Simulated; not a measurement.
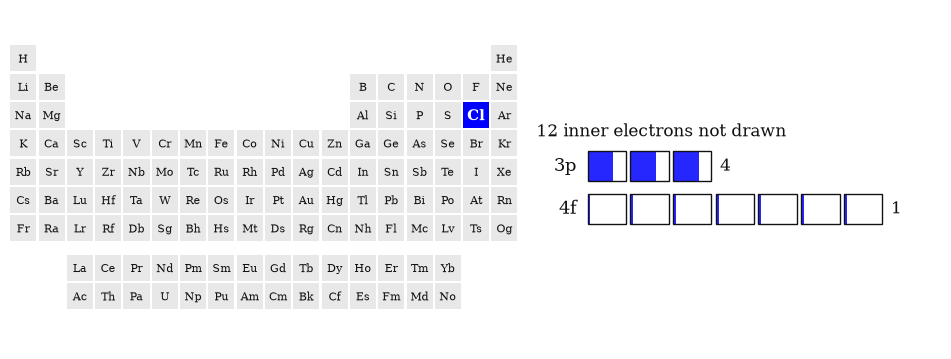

Fig. 1: Left, the place of chlorine in the periodic table; right, the outer shells as the input fills them: a box for each of the 2l + 1 orbitals, shaded by the share of the shell that is filled, with the electron count at the right.

Atomic calculation for Cl

System: Cl, configuration [Ne] 3s2 3p4 4f1.
Method: non-relativistic Kohn-Sham, revPBE, spin-polarised, spherical densities, point nucleus (a radial solver).

**The input**
```
Z 17
configuration [Ne] 3s2 3p4 4f1
relativity non-relativistic
functional pbe_r,pbe
spin polarised
nucleus point
```

Energies in input and log are in hartree, lengths in bohr.

Hardware: 1 CPU thread, shared host.

Launched within a batch (the task file carries these settings):
```bash
python <driver script> task.json out
```

**Log**
```
1s      1   1.0000        -101.14231292
2s      1   1.0000          -9.63204511
2p      1   3.0000          -7.44717815
3s      1   1.0000          -1.14229790
3p      1   3.0000          -0.68056194
4f      1   1.0000          -0.01810061
1s      2   1.0000        -101.12970247
2s      2   1.0000          -9.62124174
2p      2   3.0000          -7.43071292
3s      2   1.0000          -1.05766200
3p      2   1.0000          -0.60175182
4f      2   0.0000          -0.03289520
Etot -459.63501556261417
Ekin 459.10119649637153
Encl -1087.5782366544745
Eh 196.63617673314548
Exc -27.79415213765676
err 0.0008419727567203292
it 170
```

**Outcome**

| quantity | value |
| --- | --- |
| outcome | not converged |
| total energy | −459.635016 hartree |
| kinetic energy | 459.101196 hartree |
| electron–nucleus energy | −1087.5782 hartree |
| Hartree energy | 196.636177 hartree |
| exchange–correlation energy | −27.794152 hartree |
| SCF iterations | 170 |
| wall time | 1.6 s |

**Diagnosis**

The run did not meet its convergence test in 170 iterations, so its last values are not results.
